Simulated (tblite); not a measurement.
## Run report: C₆H₉NOSi, geometry relaxation (part 1 of 3)

The run: geometry relaxation of C₆H₉NOSi, SMILES CO[SiH2]c1ccncc1. Method and program: GFN2-xTB geometry optimisation, gas phase (tblite 0.8.0).

It belongs to a series of runs on one base structure; here: H on Si replaced by 4-pyridyl.

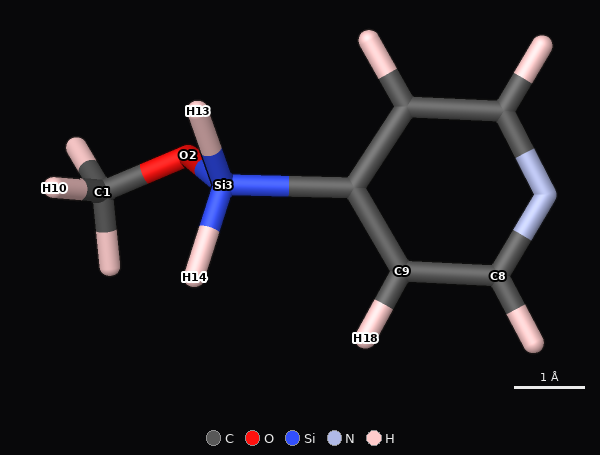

Fig. 1: The structure as given in the input (stick view, seen at a tilt; atoms are numbered from 1 in the order of the input).

### Results in brief

| quantity | value |
| --- | --- |
| outcome | converged |
| total energy | −712.2450 eV |
| hardware | 1 CPU thread, shared host |
| wall time | 1.7 s |
| peak memory | 0.18 GiB |

### The input
```
{"job": {"kind": "relax", "xc": "GFN2-xTB", "basis": "xTB"}, "charge": 0, "multiplicity": 1}
C      3.304300     0.219400     0.187200
O      2.005500     0.677800     0.022800
Si     1.108900    -0.127300    -1.162400
C     -0.663100    -0.058200    -0.585000
C     -1.404000     1.112900    -0.641500
C     -2.723100     1.135600    -0.205600
N     -3.279200     0.018600     0.296800
C     -2.597800    -1.142500     0.394600
C     -1.293100    -1.163600    -0.053600
H      3.740400     0.005900    -0.807700
H      3.875300     1.038200     0.703700
H      3.329200    -0.692400     0.845100
H      1.179600     0.603600    -2.440100
H      1.424400    -1.540700    -1.336400
H     -0.915800     1.996600    -1.057200
H     -3.266600     2.080900    -0.264500
H     -3.058600    -2.035000     0.797000
H     -0.775100    -2.123800     0.030400
```

The first line tells a small driver script what to run in tblite; the rest is the geometry in Å.

Launch command:
```bash
OMP_NUM_THREADS=1 python <driver script> task.json out
```

### The program's output
```
step      E/eV     max force
  0    -711.76830    2.306
  1    -711.95239    0.970
  2    -712.02719    0.802
  3    -712.07929    0.579
  4    -712.10032    0.403
  5    -712.11575    0.361
  6    -712.13096    0.351
  7    -712.14342    0.282
  8    -712.15414    0.317
  9    -712.16173    0.237
 10    -712.16695    0.181
 11    -712.17120    0.183
 12    -712.17606    0.168
 13    -712.18059    0.173
 14    -712.18400    0.151
 15    -712.18660    0.152
 16    -712.18883    0.150
 17    -712.19099    0.137
 18    -712.19311    0.132
 19    -712.19498    0.097
 20    -712.19666    0.105
 21    -712.19833    0.100
 22    -712.20013    0.113
 23    -712.20199    0.104
 24    -712.20371    0.127
 25    -712.20530    0.122
 26    -712.20689    0.095
 27    -712.20852    0.105
 28    -712.21000    0.076
 29    -712.21108    0.080
 30    -712.21197    0.070
 31    -712.21298    0.073
 32    -712.21408    0.084
 33    -712.21516    0.096
 34    -712.21625    0.081
 35    -712.21746    0.077
 36    -712.21879    0.078
 37    -712.22006    0.082
 38    -712.22109    0.098
 39    -712.22204    0.088
 40    -712.22296    0.093
 41    -712.22367    0.089
 42    -712.22436    0.060
 43    -712.22480    0.036
 44    -712.22507    0.034
 45    -712.22548    0.041
 46    -712.22573    0.036
 47    -712.22589    0.031
 48    -712.22599    0.026
 49    -712.22609    0.026
 50    -712.22621    0.029
 51    -712.22635    0.030
 52    -712.22648    0.026
 53    -712.22662    0.034
 54    -712.22677    0.039
 55    -712.22694    0.036
 56    -712.22709    0.024
 57    -712.22718    0.014
 58    -712.22721    0.012
 59    -712.22723    0.012
 60    -712.22725    0.011
 61    -712.22728    0.011
 62    -712.22730    0.011
 63    -712.22733    0.010
 64    -712.22735    0.012
 65    -712.22739    0.015
 66    -712.22745    0.022
 67    -712.22754    0.027
 68    -712.22768    0.031
 69    -712.22790    0.036
 70    -712.22821    0.044
 71    -712.22861    0.048
 72    -712.22909    0.041
 73    -712.22956    0.037
 74    -712.22996    0.040
 75    -712.22929    0.145
 76    -712.23039    0.034
 77    -712.23058    0.034
 78    -712.23072    0.125
 79    -712.23142    0.033
 80    -712.23168    0.034
 81    -712.23155    0.189
 82    -712.23273    0.043
 83    -712.23318    0.045
 84    -712.23284    0.244
 85    -712.23488    0.059
 86    -712.23544    0.059
 87    -712.23536    0.214
 88    -712.23692    0.056
 89    -712.23749    0.056
 90    -712.23785    0.261
 91    -712.23961    0.043
 92    -712.24012    0.041
 93    -712.24073    0.107
 94    -712.24105    0.051
 95    -712.24137    0.028
 96    -712.24186    0.040
 97    -712.24228    0.036
 98    -712.24258    0.053
 99    -712.24287    0.052
100    -712.24309    0.061
101    -712.24331    0.032
102    -712.24348    0.032
103    -712.24361    0.029
104    -712.24371    0.033
105    -712.24381    0.026
106    -712.24390    0.025
107    -712.24397    0.019
108    -712.24403    0.023
109    -712.24410    0.021
110    -712.24415    0.018
111    -712.24421    0.020
112    -712.24427    0.031
113    -712.24436    0.040
114    -712.24446    0.038
115    -712.24455    0.015
116    -712.24461    0.017
117    -712.24466    0.017
118    -712.24473    0.022
119    -712.24481    0.018
120    -712.24489    0.014
121    -712.24493    0.026
122    -712.24497    0.014
123    -712.24499    0.011
124    -712.24502    0.009
```

### Trajectory as extended XYZ (Å, eV, eV/Å), 27 of the 125 frames kept, from step=0 to step=124
```
18
Properties=species:S:1:pos:R:3:forces:R:3 step=0 energy=-711.76830
C     3.3043    0.2194    0.1872    0.9450   0.2890   0.6340
O     2.0055    0.6778    0.0228   -1.1090  -1.1670  -1.1940
Si    1.1089   -0.1273   -1.1624    0.1890   0.9730   0.5670
C    -0.6631   -0.0582   -0.5850   -0.1900   0.2450   0.2380
C    -1.4040    1.1129   -0.6415    0.1680   0.5080  -0.3270
C    -2.7231    1.1356   -0.2056    0.5810  -1.3660   0.3030
N    -3.2792    0.0186    0.2968   -0.4940   0.0770   0.1640
C    -2.5978   -1.1425    0.3946   -0.0100   2.1980  -0.6970
C    -1.2931   -1.1636   -0.0536    0.2750  -1.5120   0.2990
H     3.7404    0.0059   -0.8077    0.1840  -0.0080   0.6980
H     3.8753    1.0382    0.7037   -0.2950  -0.7220  -0.4850
H     3.3292   -0.6924    0.8451    0.0540   0.6840  -0.6580
H     1.1796    0.6036   -2.4401    0.2300  -0.0890   0.1350
H     1.4244   -1.5407   -1.3364    0.2400  -0.0460   0.0430
H    -0.9158    1.9966   -1.0572   -0.3190  -0.1570   0.1740
H    -3.2666    2.0809   -0.2645   -0.2570  -0.6690   0.2250
H    -3.0586   -2.0350    0.7970   -0.2840   0.4130   0.0050
H    -0.7751   -2.1238    0.0304    0.0930   0.3480  -0.1250
18
Properties=species:S:1:pos:R:3:forces:R:3 step=5 energy=-712.11575
C     3.3137    0.2309    0.1901    0.2070  -0.0690   0.0470
O     1.9854    0.5987   -0.0150   -0.1420  -0.0320  -0.0520
Si    1.0922   -0.1138   -1.1714    0.1540   0.0030  -0.0410
C    -0.6612   -0.0619   -0.5606    0.0000   0.0080  -0.0410
C    -1.4002    1.1050   -0.6465   -0.0310   0.1260   0.0430
C    -2.7055    1.1013   -0.1949   -0.0780  -0.0100   0.0180
N    -3.3092    0.0353    0.3065    0.1180  -0.0210  -0.0310
C    -2.6024   -1.0808    0.3703    0.0370  -0.0360   0.0250
C    -1.2902   -1.1858   -0.0483    0.0710  -0.0450   0.0210
H     3.7873    0.0021   -0.7600    0.2530  -0.0020  -0.0830
H     3.8648    1.0273    0.6879   -0.1370   0.1290   0.0030
H     3.3412   -0.6611    0.8133    0.1110  -0.1010   0.1030
H     1.2084    0.6007   -2.4371    0.1120   0.0560  -0.1280
H     1.4469   -1.5202   -1.3326    0.1190  -0.1390  -0.0760
H    -0.9455    2.0010   -1.0473   -0.1140  -0.0360   0.0410
H    -3.2924    2.0015   -0.2388   -0.2480   0.1710   0.0240
H    -3.0862   -1.9483    0.7828   -0.3260  -0.1060   0.1140
H    -0.7558   -2.1255    0.0250   -0.1060   0.1020   0.0130
18
Properties=species:S:1:pos:R:3:forces:R:3 step=10 energy=-712.16695
C     3.3420    0.2202    0.1902   -0.0240   0.0220   0.0010
O     1.9999    0.5507   -0.0308    0.0580  -0.0520  -0.0550
Si    1.1037   -0.1259   -1.2017   -0.0960  -0.1470  -0.0430
C    -0.6641   -0.0553   -0.5650   -0.0500  -0.0100   0.0010
C    -1.4135    1.1145   -0.6332   -0.0390  -0.0090  -0.0240
C    -2.7244    1.1095   -0.1871   -0.0150  -0.0130   0.0250
N    -3.3099    0.0331    0.3077   -0.1070   0.0110   0.0310
C    -2.6091   -1.0855    0.3802   -0.0590   0.0330   0.0160
C    -1.2919   -1.1829   -0.0409   -0.1060   0.0390   0.0120
H     3.8610    0.0062   -0.7452    0.0340   0.0260   0.0100
H     3.8261    1.0573    0.6867    0.0340   0.0560   0.0800
H     3.3826   -0.6657    0.8248    0.1360  -0.0050   0.0590
H     1.2513    0.6089   -2.4645    0.0290  -0.0550   0.0420
H     1.4853   -1.5397   -1.3565   -0.0390   0.0780  -0.0980
H    -0.9769    2.0124   -1.0401    0.0090   0.0510  -0.0020
H    -3.3496    1.9954   -0.2233    0.0880  -0.0210  -0.0190
H    -3.1589   -1.9251    0.7943    0.1670  -0.0190  -0.0450
H    -0.7622   -2.1218    0.0280   -0.0180   0.0160   0.0090
18
Properties=species:S:1:pos:R:3:forces:R:3 step=14 energy=-712.18400
C     3.3604    0.2201    0.1965    0.0260   0.0220   0.0010
O     2.0172    0.5130   -0.0556   -0.0810  -0.0470   0.0940
Si    1.0929   -0.1491   -1.2155    0.0370   0.0550   0.0390
C    -0.6796   -0.0524   -0.5704    0.0630   0.0060  -0.0020
C    -1.4277    1.1203   -0.6338    0.0010  -0.0440   0.0070
C    -2.7378    1.1095   -0.1784    0.0310   0.0070  -0.0540
N    -3.3341    0.0367    0.3149    0.0710   0.0180   0.0010
C    -2.6270   -1.0785    0.3886    0.0530   0.0040  -0.0610
C    -1.3112   -1.1746   -0.0369    0.0250   0.0260  -0.0370
H     3.8974    0.0186   -0.7314    0.0720   0.0330   0.0170
H     3.8099    1.0762    0.7014   -0.0080  -0.0150  -0.0090
H     3.4352   -0.6609    0.8411    0.0090   0.0580  -0.0170
H     1.2743    0.5971   -2.4665   -0.0540  -0.0320   0.0060
H     1.4919   -1.5460   -1.3972   -0.0840  -0.0930  -0.0840
H    -0.9898    2.0254   -1.0360   -0.0750  -0.0890   0.0430
H    -3.3532    1.9981   -0.2231   -0.0080   0.0520   0.0130
H    -3.1517   -1.9343    0.7933    0.0070  -0.0200   0.0300
H    -0.7758   -2.1129    0.0328   -0.0870   0.0600   0.0140
18
Properties=species:S:1:pos:R:3:forces:R:3 step=19 energy=-712.19498
C     3.3742    0.2265    0.2009    0.0070   0.0030   0.0400
O     2.0195    0.4720   -0.0407   -0.0110  -0.0350  -0.0040
Si    1.0990   -0.1624   -1.2158   -0.0310  -0.0600  -0.0260
C    -0.6751   -0.0492   -0.5732   -0.0240  -0.0100   0.0120
C    -1.4348    1.1151   -0.6352    0.0370   0.0300  -0.0180
C    -2.7442    1.1112   -0.1817    0.0100  -0.0040   0.0240
N    -3.3395    0.0420    0.3196   -0.0040  -0.0200  -0.0210
C    -2.6308   -1.0728    0.3830    0.0000   0.0100   0.0210
C    -1.3170   -1.1653   -0.0443    0.0200  -0.0510   0.0180
H     3.9336    0.0402   -0.7170   -0.0460   0.0400  -0.0460
H     3.7975    1.0908    0.7091    0.0020   0.0890   0.0200
H     3.4727   -0.6452    0.8482    0.0390  -0.0700   0.0450
H     1.2719    0.5827   -2.4680   -0.0200   0.0160   0.0160
H     1.4642   -1.5686   -1.4479   -0.0830   0.0330  -0.0040
H    -1.0101    2.0232   -1.0297    0.0520   0.0630  -0.0520
H    -3.3517    2.0080   -0.2196    0.0170  -0.0240   0.0010
H    -3.1404   -1.9354    0.7968   -0.0200   0.0510  -0.0060
H    -0.7980   -2.1063    0.0392    0.0550  -0.0610  -0.0200
18
Properties=species:S:1:pos:R:3:forces:R:3 step=24 energy=-712.20371
C     3.3854    0.2330    0.2167   -0.0570  -0.0020  -0.0510
O     2.0179    0.4196   -0.0248    0.0110  -0.0360   0.0080
Si    1.0945   -0.1800   -1.2170    0.0110   0.0230   0.0070
C    -0.6749   -0.0511   -0.5729    0.0090  -0.0050  -0.0010
C    -1.4279    1.1190   -0.6398    0.0090  -0.0200   0.0150
C    -2.7368    1.1142   -0.1831    0.0140   0.0170  -0.0160
N    -3.3342    0.0447    0.3142    0.0310   0.0240   0.0190
C    -2.6266   -1.0698    0.3825   -0.0150  -0.0290   0.0140
C    -1.3135   -1.1710   -0.0444   -0.0140   0.0380   0.0090
H     3.9389    0.0764   -0.7125   -0.0240   0.0000   0.0410
H     3.7796    1.1221    0.7171   -0.0930  -0.0860  -0.0090
H     3.5185   -0.6420    0.8616    0.0540   0.1010  -0.0430
H     1.2581    0.5786   -2.4614    0.0250   0.0450   0.0170
H     1.4053   -1.5872   -1.4920    0.0010  -0.0280   0.0140
H    -1.0079    2.0307   -1.0408    0.0470  -0.0730   0.0070
H    -3.3442    2.0104   -0.2166    0.0030   0.0030  -0.0150
H    -3.1430   -1.9235    0.8014   -0.0320  -0.0310   0.0040
H    -0.7979   -2.1177    0.0353    0.0190   0.0560  -0.0190
18
Properties=species:S:1:pos:R:3:forces:R:3 step=29 energy=-712.21108
C     3.3851    0.2385    0.2199    0.0240   0.0010   0.0070
O     2.0117    0.3460   -0.0101   -0.0450  -0.0380   0.0260
Si    1.0898   -0.2007   -1.2250   -0.0120  -0.0110  -0.0080
C    -0.6741   -0.0547   -0.5712    0.0020  -0.0070   0.0030
C    -1.4192    1.1185   -0.6408   -0.0020  -0.0120  -0.0040
C    -2.7279    1.1194   -0.1841    0.0000  -0.0040   0.0140
N    -3.3271    0.0531    0.3182   -0.0120   0.0030   0.0140
C    -2.6298   -1.0684    0.3885    0.0130   0.0300  -0.0030
C    -1.3169   -1.1699   -0.0399    0.0040  -0.0190  -0.0110
H     3.9479    0.1144   -0.7051   -0.0120   0.0170  -0.0660
H     3.7258    1.1415    0.7268   -0.0280   0.0750  -0.0080
H     3.5904   -0.6161    0.8680   -0.0480  -0.0570  -0.0050
H     1.2611    0.5917   -2.4480    0.0370   0.0250   0.0310
H     1.3508   -1.6117   -1.5358    0.0420   0.0030   0.0020
H    -0.9882    2.0199   -1.0508    0.0120  -0.0150   0.0120
H    -3.3381    2.0134   -0.2193    0.0230   0.0220  -0.0210
H    -3.1583   -1.9175    0.8056    0.0310   0.0060  -0.0140
H    -0.7918   -2.1111    0.0265   -0.0290  -0.0180   0.0320
18
Properties=species:S:1:pos:R:3:forces:R:3 step=33 energy=-712.21516
C     3.3788    0.2413    0.2172   -0.0510   0.0030   0.0070
O     1.9975    0.3156    0.0069    0.0280  -0.0110  -0.0070
Si    1.0881   -0.2079   -1.2264    0.0020   0.0020   0.0140
C    -0.6715   -0.0605   -0.5695   -0.0100  -0.0230  -0.0270
C    -1.4133    1.1134   -0.6415    0.0200  -0.0030   0.0080
C    -2.7214    1.1215   -0.1823    0.0250   0.0270  -0.0230
N    -3.3245    0.0588    0.3242    0.0470   0.0160  -0.0310
C    -2.6278   -1.0636    0.3912   -0.0030  -0.0220  -0.0010
C    -1.3167   -1.1735   -0.0399    0.0000   0.0060   0.0210
H     3.9323    0.1309   -0.7194   -0.0620   0.0360   0.0640
H     3.6949    1.1566    0.7237    0.0080  -0.0450  -0.0460
H     3.5976   -0.6154    0.8611    0.0240   0.0310  -0.0390
H     1.2715    0.6101   -2.4309    0.0330  -0.0060   0.0240
H     1.3436   -1.6179   -1.5415    0.0500  -0.0010  -0.0360
H    -0.9677    2.0070   -1.0531   -0.0500   0.0160   0.0130
H    -3.3240    2.0204   -0.2291    0.0000   0.0010   0.0150
H    -3.1539   -1.9160    0.8023   -0.0140   0.0010   0.0220
H    -0.7922   -2.1146    0.0306   -0.0470  -0.0280   0.0230
18
Properties=species:S:1:pos:R:3:forces:R:3 step=38 energy=-712.22109
C     3.3628    0.2485    0.2203    0.0370   0.0000  -0.0220
O     1.9806    0.2214    0.0349   -0.0390   0.0220   0.0290
Si    1.0876   -0.2379   -1.2334    0.0070   0.0040   0.0090
C    -0.6706   -0.0774   -0.5761    0.0110   0.0060   0.0090
C    -1.3983    1.1067   -0.6432   -0.0030  -0.0070  -0.0210
C    -2.7052    1.1309   -0.1834    0.0000  -0.0300  -0.0020
N    -3.3164    0.0743    0.3259   -0.0260  -0.0160  -0.0090
C    -2.6316   -1.0550    0.3982   -0.0060   0.0060   0.0010
C    -1.3224   -1.1799   -0.0326   -0.0090  -0.0080  -0.0230
H     3.9086    0.1893   -0.7209   -0.0230  -0.0170  -0.0940
H     3.6259    1.1841    0.7145    0.0070   0.0090   0.0790
H     3.6611   -0.5939    0.8478    0.0090   0.0160   0.0360
H     1.3095    0.6341   -2.3927    0.0040  -0.0250   0.0050
H     1.3345   -1.6374   -1.6004    0.0330   0.0160  -0.0410
H    -0.9542    2.0002   -1.0558    0.0130  -0.0070  -0.0100
H    -3.3032    2.0332   -0.2353    0.0270  -0.0090   0.0260
H    -3.1620   -1.9046    0.8099   -0.0400   0.0310   0.0370
H    -0.8155   -2.1304    0.0459   -0.0050   0.0080  -0.0070
18
Properties=species:S:1:pos:R:3:forces:R:3 step=43 energy=-712.22480
C     3.3544    0.2529    0.2159   -0.0060   0.0010   0.0170
O     1.9679    0.2044    0.0540    0.0110   0.0030   0.0160
Si    1.0905   -0.2453   -1.2295    0.0100  -0.0020   0.0100
C    -0.6693   -0.0871   -0.5789   -0.0120  -0.0190  -0.0050
C    -1.3910    1.1004   -0.6480   -0.0080  -0.0130  -0.0030
C    -2.6969    1.1296   -0.1869   -0.0130   0.0060  -0.0010
N    -3.3153    0.0778    0.3226   -0.0120   0.0110   0.0140
C    -2.6351   -1.0533    0.4002   -0.0210  -0.0010  -0.0030
C    -1.3270   -1.1853   -0.0330   -0.0190  -0.0090   0.0000
H     3.8769    0.2044   -0.7413   -0.0030   0.0100   0.0330
H     3.6083    1.1865    0.7207    0.0210   0.0150  -0.0120
H     3.6747   -0.5838    0.8411    0.0130  -0.0130  -0.0290
H     1.3287    0.6401   -2.3744   -0.0090  -0.0040  -0.0100
H     1.3551   -1.6345   -1.6242    0.0130   0.0160  -0.0110
H    -0.9453    1.9945   -1.0579    0.0230  -0.0250  -0.0120
H    -3.2860    2.0370   -0.2318   -0.0050   0.0140   0.0050
H    -3.1725   -1.8935    0.8226   -0.0060   0.0090   0.0110
H    -0.8271   -2.1384    0.0523    0.0220   0.0020  -0.0190
18
Properties=species:S:1:pos:R:3:forces:R:3 step=48 energy=-712.22599
C     3.3506    0.2569    0.2187    0.0100   0.0020  -0.0080
O     1.9639    0.1866    0.0675   -0.0040   0.0030  -0.0010
Si    1.0924   -0.2506   -1.2254   -0.0140   0.0090   0.0080
C    -0.6717   -0.0963   -0.5818   -0.0080   0.0010  -0.0030
C    -1.3889    1.0939   -0.6519   -0.0010   0.0010  -0.0050
C    -2.6942    1.1315   -0.1884    0.0070   0.0030   0.0010
N    -3.3160    0.0833    0.3248    0.0130   0.0020   0.0030
C    -2.6411   -1.0514    0.4014    0.0070   0.0010   0.0060
C    -1.3337   -1.1908   -0.0340    0.0000  -0.0050  -0.0050
H     3.8633    0.2201   -0.7432    0.0200   0.0140  -0.0070
H     3.5983    1.1935    0.7218   -0.0010  -0.0090   0.0050
H     3.6922   -0.5797    0.8320    0.0020  -0.0040   0.0060
H     1.3355    0.6423   -2.3643   -0.0130   0.0070   0.0070
H     1.3628   -1.6312   -1.6437    0.0100  -0.0020   0.0090
H    -0.9341    1.9829   -1.0628   -0.0020  -0.0080  -0.0100
H    -3.2777    2.0432   -0.2297    0.0030  -0.0010  -0.0030
H    -3.1805   -1.8860    0.8321   -0.0060  -0.0010  -0.0010
H    -0.8296   -2.1419    0.0506   -0.0230  -0.0130  -0.0020
18
Properties=species:S:1:pos:R:3:forces:R:3 step=52 energy=-712.22648
C     3.3522    0.2564    0.2171    0.0030   0.0040   0.0060
O     1.9639    0.1990    0.0678    0.0240   0.0040  -0.0080
Si    1.0909   -0.2461   -1.2215    0.0150  -0.0090  -0.0060
C    -0.6747   -0.0990   -0.5835    0.0050  -0.0090   0.0040
C    -1.3906    1.0919   -0.6546    0.0080  -0.0040   0.0010
C    -2.6944    1.1322   -0.1881    0.0030  -0.0070  -0.0050
N    -3.3147    0.0843    0.3276   -0.0040   0.0080   0.0130
C    -2.6418   -1.0517    0.4030   -0.0140   0.0010  -0.0080
C    -1.3363   -1.1941   -0.0367   -0.0090   0.0040   0.0120
H     3.8672    0.2213   -0.7444   -0.0110  -0.0040   0.0040
H     3.6079    1.1889    0.7230   -0.0020   0.0020   0.0180
H     3.6862   -0.5849    0.8291    0.0020   0.0060  -0.0150
H     1.3288    0.6427   -2.3637   -0.0110   0.0220  -0.0050
H     1.3759   -1.6245   -1.6356   -0.0010  -0.0170   0.0070
H    -0.9328    1.9780   -1.0679   -0.0090   0.0060  -0.0090
H    -3.2777    2.0443   -0.2294    0.0070  -0.0110   0.0000
H    -3.1833   -1.8853    0.8337    0.0030   0.0060  -0.0020
H    -0.8355   -2.1471    0.0477   -0.0110  -0.0020  -0.0080
```

Hardware used: one thread of Arm Neoverse N1. The machine was shared with other jobs.
